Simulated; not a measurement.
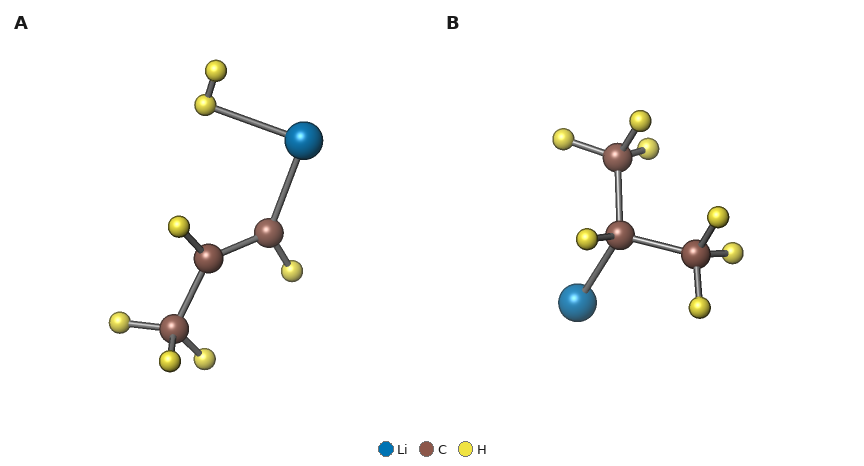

2 stationary structures of one formula. Geometries: PBE0-D4/def2-TZVP. Electronic energies: RHF-CCSD(T) (frozen core)/def2-TZVPP, without zero-point energy. No frequency run is at hand to confirm each as a minimum. Each is one conformer, not always the lowest.

Which structure is the most stable?

B is lowest; A lies 23.3 kcal/mol above it.

Give E(B) − E(A) in kcal/mol at these levels too: r2SCAN-D4/def2-TZVPP; PBE0-D4/def2-TZVP; ωB97M-V/def2-TZVPP; PBE-D4/def2-TZVPP; B3LYP-D4/def2-TZVPP; RHF-CCSD(T) (frozen core)/def2-TZVPP; PBE0-D4/def2-TZVPP.

```json
{"level": "r2SCAN-D4/def2-TZVPP", "E(B) − E(A) (kcal/mol)": "−23.9"}
{"level": "PBE0-D4/def2-TZVP", "E(B) − E(A) (kcal/mol)": "−26.9"}
{"level": "ωB97M-V/def2-TZVPP", "E(B) − E(A) (kcal/mol)": "−24.5"}
{"level": "PBE-D4/def2-TZVPP", "E(B) − E(A) (kcal/mol)": "−24.0"}
{"level": "B3LYP-D4/def2-TZVPP", "E(B) − E(A) (kcal/mol)": "−21.8"}
{"level": "RHF-CCSD(T) (frozen core)/def2-TZVPP", "E(B) − E(A) (kcal/mol)": "−23.3"}
{"level": "PBE0-D4/def2-TZVPP", "E(B) − E(A) (kcal/mol)": "−26.5"}
```

Timing: 14 timed runs behind this (inputs of 11 atoms) took 2.4 to 82 s of wall time each (median 4.6 s), on 2 threads of Arm Neoverse V1. Of these: PBE-D4/def2-TZVPP (2 runs), 2.4 to 2.6 s each; CCSD(T)/def2-TZVPP (2 runs), 74 to 82 s each. Each time covers all that its run computed. The hosts were shared with other jobs. The program was a development build.
